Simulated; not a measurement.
```xyz
9
charge 0, multiplicity 1
Li    0.4319    0.5650   -1.6965
O    -0.8610    1.5380   -0.9456
Si    0.0500    1.3792    0.6181
Si    0.2084   -1.0257    0.3537
H     1.3787    1.4418   -0.2075
H    -1.8004    1.6691   -0.8318
H     1.3738   -1.7467    0.9445
H    -1.0145   -1.8177    0.6760
H     0.3535   -1.3086   -1.1564
```

What structure does this define?

Formula H₅LiOSi₂. This geometry has C1 symmetry.

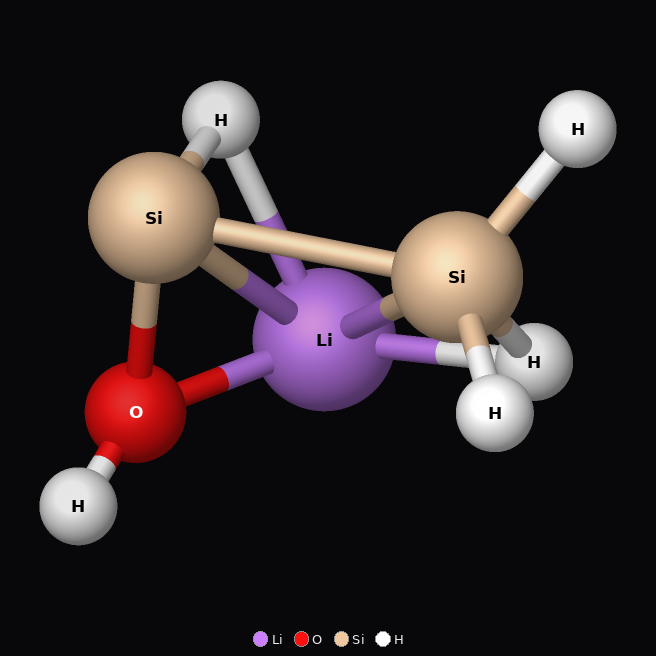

Simulated data, not a measurement (program: the program).

Timing: the B3LYP-D4/def2-TZVPP run behind this (9 atoms in its input) took 3.6 s of wall time on 2 threads of Arm Neoverse V1. The host was shared with other jobs. The program was a development build.
